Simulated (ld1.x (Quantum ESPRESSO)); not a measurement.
**A PAW potential for Hf, from input to tests**

Aim: build the potential from the settings below, then test how well it stands in for the atom: other configurations, scattering, ghost states and the plane-wave cutoff that it needs.

Program: ld1.x (Quantum ESPRESSO) 7.5. Reference atom: LDA (PW92), scalar-relativistic, spherical and spin-unpolarised. All values are calculated.

## 1. Settings

Typed settings, in words:

```
element                 : hafnium (Hf, Z = 72)
type                    : PAW
frozen core             : [Kr] 4d10
valence charge          : 26
reference configuration : 4f14 5s2 5p6 5d2 6s1 6p1
partial waves           : 5s (bound): rcut 1.45, rcutus 1.70 bohr; 6s (bound): rcut 1.45, rcutus 1.70 bohr; 5p (bound): rcut 2.00, rcutus 2.45 bohr; 6p (bound): rcut 2.00, rcutus 2.45 bohr; 5d (bound): rcut 2.55, rcutus 3.20 bohr; 5d channel at 0.25 Ry: rcut 2.55, rcutus 3.20 bohr; 4f (bound): rcut 0.85, rcutus 0.95 bohr; 4f channel at 1.45 Ry: rcut 0.85, rcutus 0.95 bohr
local potential         : all-electron potential smoothed inside 0.90 bohr (lloc = -1)
core correction         : a·sin(br)/r model core inside 0.90 bohr
augmentation charge     : BESSEL, radius 0.95 bohr
```

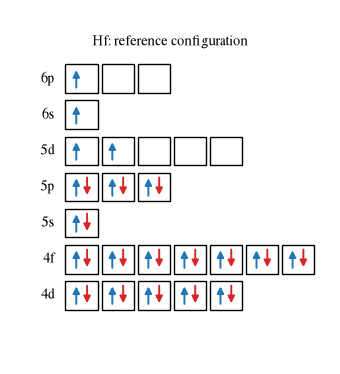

The outer shells as boxes. The arrows follow Hund's rule for the drawing; the calculation itself is spin-unpolarised.

An earlier all-electron run gives the scale for the radii.

All-electron outer shells of the reference configuration (LDA (PW92), scalar-relativistic, ld1.x):

```tsv
shell	level (eV)	outermost node (bohr)	outermost maximum (bohr)
4p	-379.84	0.25	0.46
4d	-207.95	0.23	0.47
5s	-68.66	0.55	1.01
5p	-37.19	0.60	1.16
4f	-18.52	–	0.45
6s	-6.19	1.36	2.82
5d	-4.09	0.67	1.69
6p	-2.16	1.65	3.95
```

## 2. Generation

File Hf.in:

```
 &input
   title='Hf', zed=72., rel=1, dft='PW', iswitch=3,
   config='[Xe] 4f14 5d2 6s1 6p1',
   nld=4, rlderiv=3.50, eminld=-7.0, emaxld=5.0, deld=0.02
 /
 &inputp
   pseudotype=3, lpaw=.true., tm=.true., lloc=-1, rcloc=0.90,
   nlcc=.true., rcore=0.90,
   which_augfun='BESSEL', rmatch_augfun=0.95,
   file_pseudopw='Hf.UPF', file_wfcaegen='ae.wfc', file_wfcncgen='nc.wfc', file_beta='beta', file_chi='chi', file_wfcusgen='us.wfc'
 /
8
5S  1  0   2.00   0.00  1.45  1.70  0.0
6S  2  0   1.00   0.00  1.45  1.70  0.0
5P  2  1   6.00   0.00  2.00  2.45  0.0
6P  3  1   1.00   0.00  2.00  2.45  0.0
5D  3  2   2.00   0.00  2.55  3.20  0.0
5D  3  2   0.00   0.25  2.55  3.20  0.0
4F  4  3  14.00   0.00  0.85  0.95  0.0
4F  4  3   0.00   1.45  0.85  0.95  0.0
 &test
   configts(1)='4f14 5s2 5p6 5d2 6s1 6p1'
 /
```

Run with:

```console
$ ld1.x < Hf.in > Hf.out
```

The output, Hf.out (without the banner and most projector matrices):

```text
     Program LD1 v.7.5
     --------------------------- All-electron run ----------------------------

     Hf
     scalar relativistic calculation

     atomic number is 72.00
     dft =PW   lsd =0 sic =0 latt =0  beta=0.20 tr2=1.0E-14
     Exchange-correlation= PW
                           (   1   4   0   0   0   0   0)
     mesh =1271 r(mesh) =  99.31870 a.u. xmin = -7.00 dx = 0.01250
     1 Ry =  13.60569312 eV, c = 137.03599908

     n l     nl                  e(Ry)          e(Ha)          e(eV)
     1 0     1S 1( 2.00)     -4794.5872     -2397.2936    -65233.6817
     2 0     2S 1( 2.00)      -820.1390      -410.0695    -11158.5592
     2 1     2P 1( 6.00)      -720.4164      -360.2082     -9801.7640
     3 0     3S 1( 2.00)      -186.9141       -93.4571     -2543.0965
     3 1     3P 1( 6.00)      -157.1276       -78.5638     -2137.8298
     4 0     4S 1( 2.00)       -37.6945       -18.8473      -512.8601
     4 1     4P 1( 6.00)       -27.9179       -13.9590      -379.8428
     3 2     3D 1(10.00)      -121.8130       -60.9065     -1657.3506
     5 0     5S 1( 2.00)        -5.0466        -2.5233       -68.6618
     5 1     5P 1( 6.00)        -2.7336        -1.3668       -37.1931
     4 2     4D 1(10.00)       -15.2842        -7.6421      -207.9527
     4 3     4F 1(14.00)        -1.3612        -0.6806       -18.5195
     5 2     5D 1( 2.00)        -0.3005        -0.1503        -4.0891
     6 0     6S 1( 1.00)        -0.4551        -0.2276        -6.1920
     6 1     6P 1( 1.00)        -0.1585        -0.0792        -2.1559

     final scf error:  8.3E-15 reached in  24 iterations

     Etot =  -30138.111531 Ry,  -15069.055766 Ha, -410049.896803 eV

     Ekin =   33018.112429 Ry,   16509.056215 Ha,  449234.305210 eV
     Encl =  -74363.525342 Ry,  -37181.762671 Ha,-1011767.305348 eV
     Eh   =   11804.326611 Ry,    5902.163306 Ha,  160606.045397 eV
     Exc  =    -597.025230 Ry,    -298.512615 Ha,   -8122.942062 eV

     normalization and overlap integrals

     s(1S/1S) =  1.000000  <r> =   0.0190  <r2> =    0.0005  r(max) =   0.0120
     s(2S/2S) =  1.000000  <r> =   0.0804  <r2> =    0.0076  r(max) =   0.0679
     s(2P/2P) =  1.000000  <r> =   0.0717  <r2> =    0.0063  r(max) =   0.0556
     s(3S/3S) =  1.000000  <r> =   0.2088  <r2> =    0.0499  r(max) =   0.1917
     s(3P/3P) =  1.000000  <r> =   0.2087  <r2> =    0.0505  r(max) =   0.1893
     s(4S/4S) =  1.000000  <r> =   0.4685  <r2> =    0.2479  r(max) =   0.4375
     s(4P/4P) =  1.000000  <r> =   0.4979  <r2> =    0.2822  r(max) =   0.4599
     s(3D/3D) =  1.000000  <r> =   0.1890  <r2> =    0.0419  r(max) =   0.1550
     s(5S/5S) =  1.000000  <r> =   1.1342  <r2> =    1.4485  r(max) =   1.0109
     s(5P/5P) =  1.000000  <r> =   1.3417  <r2> =    2.0489  r(max) =   1.1599
     s(4D/4D) =  1.000000  <r> =   0.5354  <r2> =    0.3327  r(max) =   0.4716
     s(4F/4F) =  1.000000  <r> =   0.6770  <r2> =    0.5946  r(max) =   0.4542
     s(5D/5D) =  1.000000  <r> =   2.3865  <r2> =    7.0317  r(max) =   1.6876
     s(6S/6S) =  1.000000  <r> =   3.3471  <r2> =   12.7600  r(max) =   2.8175
     s(6P/6P) =  1.000000  <r> =   4.8221  <r2> =   26.8733  r(max) =   3.9485

     ------------------------ End of All-electron run ------------------------

     --------------------- Generating PAW atomic setup --------------------

      Generating local potential from pseudized AE potential:
      Matching radius rcloc =   0.9000

      Local pseudo, rcloc= 0.903 Estimated cut-off energy=    30.35 Ry

      Computing core charge for nlcc:

       r > 0.90 : true rho core
       r < 0.90 : rho core = a sin(br)/r    a=  14.77  b=   3.06

      Integrated core pseudo-charge :   5.30
      Wfc-us  5S rcutus= 1.688  Estimated cut-off energy=    18.96 Ry
      Wfc-us  6S rcutus= 1.688  Estimated cut-off energy=    37.34 Ry
      Wfc-us  5P rcutus= 2.456  Estimated cut-off energy=    14.52 Ry
      Wfc-us  6P rcutus= 2.456  Estimated cut-off energy=    27.28 Ry
      Wfc-us  5D rcutus= 3.233  Estimated cut-off energy=    11.18 Ry
      Wfc-us  5D rcutus= 3.233  Estimated cut-off energy=    18.92 Ry
      Wfc-us  4F rcutus= 0.950  Estimated cut-off energy=   175.80 Ry
      Wfc-us  4F rcutus= 0.950  Estimated cut-off energy=   228.20 Ry

     Required augmentation: BESSEL   radius:    0.950000
     Suggested rho cutoff for augmentation: 167.20 Ry

     Estimated PAW energy =-1134.027749 Ryd

     The PAW screened D coefficients
    29.05762    11.83505     0.00000     0.00000     0.00000     0.00000
     0.00000     0.00000
    11.83505     4.83730     0.00000     0.00000     0.00000     0.00000
     0.00000     0.00000
     0.00000     0.00000     0.21496     2.60064     0.00000     0.00000
     0.00000     0.00000
     0.00000     0.00000     2.60064     2.80925     0.00000     0.00000
     0.00000     0.00000
     0.00000     0.00000     0.00000     0.00000    -0.14744     0.09235
     0.00000     0.00000
     0.00000     0.00000     0.00000     0.00000     0.09235     0.12093
     0.00000     0.00000
     0.00000     0.00000     0.00000     0.00000     0.00000     0.00000
    -4.62896    -2.43706
     0.00000     0.00000     0.00000     0.00000     0.00000     0.00000
    -2.43706    -1.29180

     The PAW descreened D coefficients (US)
    -6.80943    -2.62619     0.00000     0.00000     0.00000     0.00000
     0.00000     0.00000
    -2.62619    -1.06153     0.00000     0.00000     0.00000     0.00000
     0.00000     0.00000
     0.00000     0.00000    25.21032    -9.97412     0.00000     0.00000
     0.00000     0.00000
     0.00000     0.00000    -9.97412   -13.17704     0.00000     0.00000
     0.00000     0.00000
     0.00000     0.00000     0.00000     0.00000    22.17985     8.00801
     0.00000     0.00000
     0.00000     0.00000     0.00000     0.00000     8.00801    -1.01885
     0.00000     0.00000
     0.00000     0.00000     0.00000     0.00000     0.00000     0.00000
    17.01553    10.50217
     0.00000     0.00000     0.00000     0.00000     0.00000     0.00000
    10.50217     6.78122

     ------------------- End of pseudopotential generation -------------------

     [... the all-electron block is printed once more ...]


     Computing logarithmic derivative in   3.50645
     Computing logarithmic derivative in   3.50645
     Computing the partial wave expansion
     R is outside the sphere for l=    0 j= 0.00
     R is outside the sphere for l=    0 j= 0.00
     R is outside the sphere for l=    1 j= 0.00
     R is outside the sphere for l=    1 j= 0.00
     R is outside the sphere for l=    2 j= 0.00
     R is outside the sphere for l=    2 j= 0.00
     R is outside the sphere for l=    3 j= 0.00
     R is outside the sphere for l=    3 j= 0.00

     ---------------------- Testing the pseudopotential ----------------------

     Hf
     scalar relativistic calculation

     atomic number is 72.00   valence charge is 26.00
     dft = SLA  PW   NOGX NOGC   lsd =0 sic =0 latt =0  beta=0.20 tr2=1.0E-14
     mesh =1271 r(mesh) =  99.31870 xmin = -7.00 dx = 0.01250

     n l     nl             e AE (Ry)        e PS (Ry)    De AE-PS (Ry)
     4 3     4F   1(14.00)       -1.36116       -1.36107       -0.00009
     1 0     5S   1( 2.00)       -5.04655       -5.04643       -0.00012
     2 1     5P   1( 6.00)       -2.73364       -2.73363       -0.00002
     3 2     5D   1( 2.00)       -0.30055       -0.30058        0.00004
     2 0     6S   1( 1.00)       -0.45510       -0.45510       -0.00001
     3 1     6P   1( 1.00)       -0.15845       -0.15843       -0.00003

     eps = 8.6E-15  iter = 18

     Etot =  -30138.111531 Ry,  -15069.055766 Ha, -410049.896803 eV
     Etotps = -1134.027733 Ry,    -567.013867 Ha,  -15429.233333 eV

     Ekin =    1081.482700 Ry,     540.741350 Ha,   14714.321733 eV
     Encl =   -2198.057798 Ry,   -1099.028899 Ha,  -29906.099866 eV
     Ehrt =     579.572503 Ry,     289.786252 Ha,    7885.485622 eV
     Ecxc =    -597.025139 Ry,    -298.512569 Ha,   -8122.940822 eV
     (Ecc =      -9.608700 Ry,      -4.804350 Ha,    -130.733025 eV)

     ---------------------- End of pseudopotential test ----------------------
```

Run time: 3.3 s. Hardware: 1 thread of Neoverse-V1, shared host. (Generation and the later configuration tests together.)

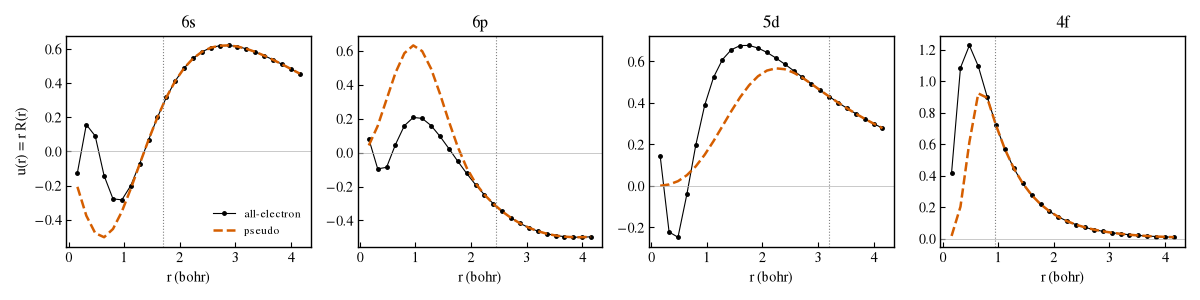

Bound waves of the atom and their pseudo partners (6s, 6p, 5d, 4f), with the matching radii dotted. The curves join 26 sampled radii, too few to resolve the innermost nodes.

## 3. Configuration tests

File Hf.test.in:

```
 &input
   title='Hf', zed=72., rel=1, dft='PW', iswitch=2,
   config='[Xe] 4f14 5d2 6s1 6p1'
 /
 &test
   file_pseudo='Hf.UPF', nconf=10,
   configts(1)='4f14 5s2 5p6 5d2 6s1 6p1',
   configts(2)='4f14 5s2 5p6 5d2 6s2 6p0',
   configts(3)='4f14 5s2 5p6 5d2 6s1 6p0',
   configts(4)='4f14 5s2 5p6 5d2 6s0 6p0',
   configts(5)='4f14 5s2 5p6 5d2 6s0 6p1',
   configts(6)='4f14 5s2 5p6 5d1 6s0 6p0',
   configts(7)='4f14 5s2 5p6 5d3 6s0 6p0',
   configts(8)='4f13 5s2 5p6 5d2 6s2 6p0',
   configts(9)='4f14 5s2 5p6 5d2 6s1 6p1', lsdts(9)=1,
   configts(10)='4f14 5s2 5p6 5d2 6s2 6p0', lsdts(10)=1
 /
```

Run with:

```console
$ ld1.x < Hf.test.in > Hf.test.out
```

Hf.test.out, the pseudopotential blocks, each with the warnings that came before it, shortened:

```text
     ---------------------- Testing the pseudopotential ----------------------

     Hf
     scalar relativistic calculation

     atomic number is 72.00   valence charge is 26.00
     dft =SLA  PW   NOGX NOGC   lsd =0 sic =0 latt =0  beta=0.20 tr2=1.0E-14
     mesh =1271 r(mesh) =  99.31870 xmin = -7.00 dx = 0.01250

     n l     nl             e AE (Ry)        e PS (Ry)    De AE-PS (Ry)
     4 3     4F   1(14.00)       -1.36116       -1.36107       -0.00009
     1 0     5S   1( 2.00)       -5.04655       -5.04643       -0.00012
     2 1     5P   1( 6.00)       -2.73364       -2.73363       -0.00002
     3 2     5D   1( 2.00)       -0.30055       -0.30058        0.00004
     2 0     6S   1( 1.00)       -0.45510       -0.45510       -0.00001
     3 1     6P   1( 1.00)       -0.15845       -0.15843       -0.00003

     eps = 7.9E-15  iter = 20

     Etot =  -30138.111531 Ry,  -15069.055766 Ha, -410049.896803 eV
     Etotps = -1134.027731 Ry,    -567.013865 Ha,  -15429.233300 eV

     Ekin =    1081.482703 Ry,     540.741352 Ha,   14714.321778 eV
     Encl =   -2198.057798 Ry,   -1099.028899 Ha,  -29906.099867 eV
     Ehrt =     579.572502 Ry,     289.786251 Ha,    7885.485610 eV
     Ecxc =    -597.025138 Ry,    -298.512569 Ha,   -8122.940821 eV
     (Ecc =      -9.608700 Ry,      -4.804350 Ha,    -130.733025 eV)

     ---------------------- End of pseudopotential test ----------------------

     Warning: convergence not achieved
     Warning: n=2, l=1 expected 0 nodes, found 1
     Warning: n=3, l=2 expected 0 nodes, found 1
     Warning: n=4, l=3 expected 0 nodes, found 1
     ---------------------- Testing the pseudopotential ----------------------

     Hf
     [...]
     n l     nl             e AE (Ry)        e PS (Ry)    De AE-PS (Ry)
     4 3     4F   1(14.00)       -1.25196       -1.26452        0.01256  !
     1 0     5S   1( 2.00)       -4.93725       -4.95486        0.01761  !
     2 1     5P   1( 6.00)       -2.62502       -2.62828        0.00326
     3 2     5D   1( 2.00)       -0.21095       -0.35798        0.14703  !
     2 0     6S   1( 2.00)       -0.38671       -0.39374        0.00703  !
     3 1     6P   1( 0.00)       -0.10768       -0.11730        0.00962  !

     eps = 8.9E+00  iter =201

     Etot =  -30138.398915 Ry,  -15069.199457 Ha, -410053.806854 eV
     Etotps = -1089.059538 Ry,    -544.529769 Ha,  -14817.409867 eV
     dEtot_ae =      -0.287383 Ry
     dEtot_ps =      44.968193 Ry,   Delta E=     -45.255576 Ry

     [...]
     ---------------------- End of pseudopotential test ----------------------
```

9 tests gave no usable energy difference (4f14 5s2 5p6 5d2 6s2 6p0; 4f14 5s2 5p6 5d2 6s1 6p0; 4f14 5s2 5p6 5d2 6s0 6p0; 4f14 5s2 5p6 5d2 6s0 6p1; others); the test run stopped with "negative rho".

## 4. Scattering by logarithmic derivatives

Taken from the files of the generation run. The phase is arctan(r·u′/u) with u = r·R, unwrapped, with energies in Ry. A pole is an energy at which the radial function vanishes at the test radius. The pseudo phase is shifted by a multiple of π to meet the all-electron one at the reference energy. Levels narrower than the energy grid can be missing from the poles. Left out: s, p, d, where the overlap operator is not positive , so their phases aren't trusted. The last column is the largest difference on the grid between −1 and +1 Ry.

```tsv
channel	radius (bohr)	reference (Ry)	poles AE	poles PS	window around the reference with phases within 0.05 rad (Ry)	largest difference near zero (rad)
f	3.51	-1.36	-1.36, 2.21	-1.36, 2.21	the whole range	0.000
```

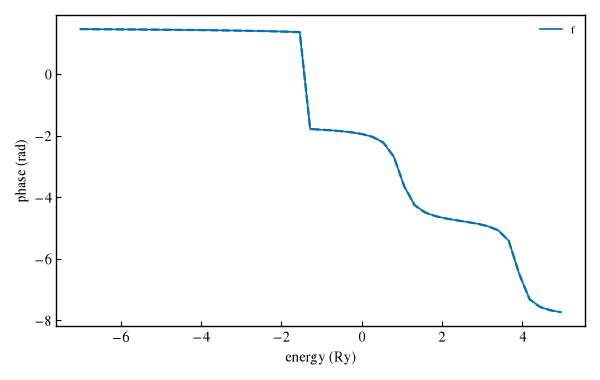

All-electron (solid) and pseudo (dashed) phases against energy.

## 5. Plane-wave convergence, by spherical Bessel functions

This step uses the generator's waves and projectors in a separate script. Basis: spherical Bessel functions vanishing at 20 bohr, q² up to the cutoff; potential fixed at the reference.

No cutoffs are read. The overlap operator is not positive in s, p, d (lowest eigenvalue -0.989), so the test is not defined there. The ghost test is not conclusive.

## 6. Outcome

| quantity | value |
| --- | --- |
| cutoffs | not determined |
| bound ghosts | not determined |
| configuration tests | no usable energy difference |
| largest phase difference near zero energy, channels read | 0.000 rad |
| lowest eigenvalue of the overlap (Bessel basis) | -0.989 (d) |

What this shows: The overlap operator is not positive definite in s, p, d, so a plane-wave run would break down once the basis is large enough. The test run broke off, so later configurations gave nothing; no test gave an energy difference. No cutoffs are read. Ghosts could not be judged. Near zero energy the phases of the channels with partial waves that could be evaluated agree within 0.001 rad.
